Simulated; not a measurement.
TaH2OClF4: several calculations on one system

Part 1: Relaxation

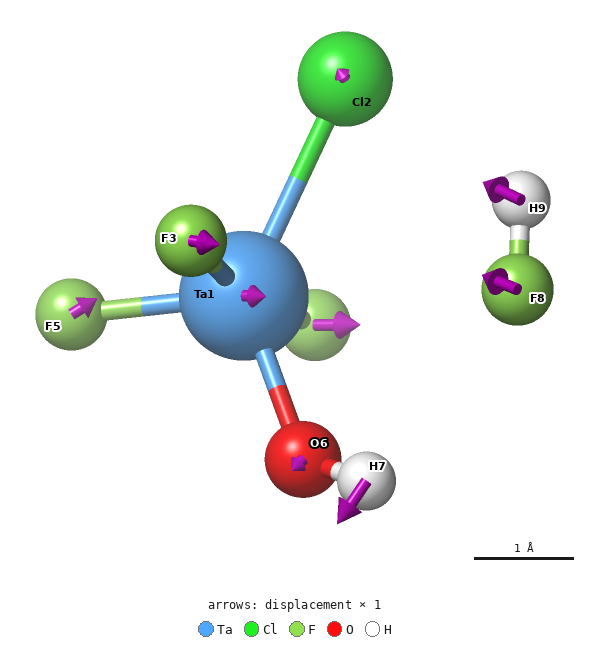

A relaxation of TaH2OClF4. The starting structure is drawn; purple arrows show the displacements, at their true length. The two geometries are superimposed by the best rigid fit.

The picture is a ball-and-stick view, seen at a tilt.

The run was meant to prepare an end point of a later path (reaction) calculation, from a guessed geometry; whether the relaxed structure still is that end point isn't judged here.

The calculation used an electronic-structure code, RKS revPBE/def2-SVP. (no spin polarisation; force threshold 0.03 eV/Å; at most 50 steps)

> What did the optimiser do to the structure, and how much energy did it gain?

An H atom moves most after the best rigid fit: 0.58 Å. By element the largest moves are H 0.58 Å, F 0.54 Å, Ta 0.27 Å, O 0.18 Å, Cl 0.15 Å. Some distances before and after: F–Ta 3.125 → 2.383 Å, H–Ta 3.224 → 2.587 Å, F–H 0.934 → 0.972 Å, Cl–Ta 2.445 → 2.450 Å. New bonds form, among them: F–Ta (3.12 → 2.38 Å). Among the angles between lasting bonds that change: Cl–Ta–O 133.4° → 152.3°, Cl–Ta–F 118.0° → 104.1°, Ta–O–H 130.7° → 142.7°. The energy falls by 5.50 kcal/mol in 12 accepted moves (13 points after the start). Largest force component: 0.74 eV/Å at the start, 0.014 eV/Å at the end. The line search rejected the trial step at point 4 of the run, counted from 0.

Limits of the set-up: the start holds two separate molecules, 2.5 Å apart at their closest, whose relative position is a soft coordinate and is computed without a dispersion correction.

Part 2: Relaxation

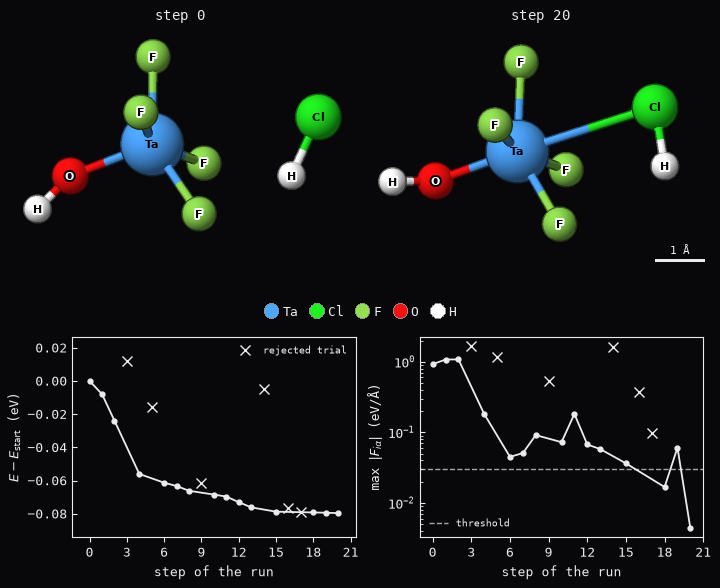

First and last geometry of a relaxation of TaH2OClF4, with the history of the run. The picture is a ball-and-stick view, seen at a tilt.

The run was meant to prepare an end point of a later path (reaction) calculation, from a guessed geometry; whether the relaxed structure still is that end point isn't judged here.

The calculation used RKS revPBE/def2-SVP. Settings: no spin polarisation; force threshold 0.03 eV/Å; at most 50 steps.

Did the run converge, and what did it change?

Answer. It converged. After 14 accepted moves (20 points after the start) the energy has fallen by 0.080 eV. The largest force component goes from 0.92 to 0.0044 eV/Å. The line search rejected the trial steps at points 3, 5, 9, 14, 16, 17 of the run, counted from 0. The forces were under the threshold at step 18 (counted from 0), but the run went on from there. An H atom moves most after the best rigid fit: 0.60 Å. Largest moves by element: H 0.60 Å, Cl 0.55 Å, F 0.29 Å, Ta 0.18 Å, O 0.18 Å. Some distances before and after: Cl–Ta 3.668 → 3.153 Å, Cl–H 1.339 → 1.301 Å, O–Ta 1.866 → 1.881 Å, F–Ta 1.926 → 1.914 Å. Bond angles that change, for instance: Ta–O–H 147.4° → 134.3°, F–Ta–F 152.2° → 161.8°, F–Ta–O 104.0° → 99.0°. Among other motions, groups turn about O–Ta by about 75°. Cost: 37 s on 4 threads of Intel(R) Xeon(R) Platinum 8259CL CPU @ 2.50GHz (Skylake/Cascade Lake), with other jobs on the host, peak memory 0.21 GiB.

Part 3: Path

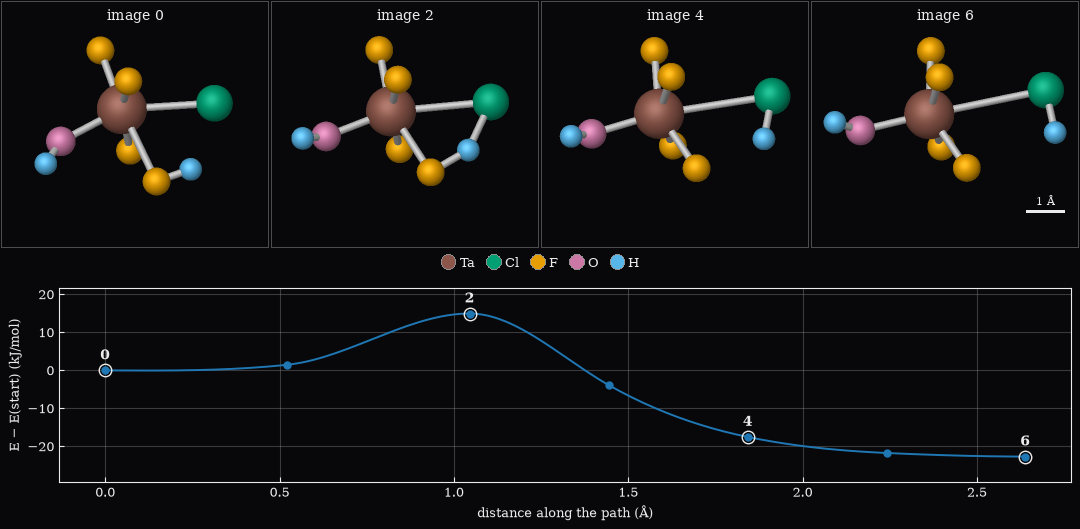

A search for the minimum-energy path of TaH₂OClF₄ by the nudged elastic band. Images are numbered from 0 (start) to 6 (end). A ball-and-stick model, seen at a tilt.

Theory: RKS revPBE/def2-SVP. Set-up: 5 movable images; climbing image; force threshold 0.05 eV/Å; iteration limit 60; starting path through a guess of the saddle point.

> What happens along the path, and what is the barrier?

Forward barrier 15.0 kJ/mol, backward barrier 37.6 kJ/mol, with image 2 at the top; the reaction energy is −22.7 kJ/mol. A hydrogen atom shifts from one atom to another. Breaking: F–H (0.97 → 2.56 Å). Forming: Cl–H (2.09 → 1.30 Å). The band is converged. At the top, the vibrational analysis gives one imaginary mode (355i cm⁻¹), as a transition state must have.

The run took 2.6 min on 4 threads of Intel(R) Xeon(R) Platinum 8259CL CPU @ 2.50GHz (Skylake/Cascade Lake), on a shared host, peak memory 0.22 GiB.
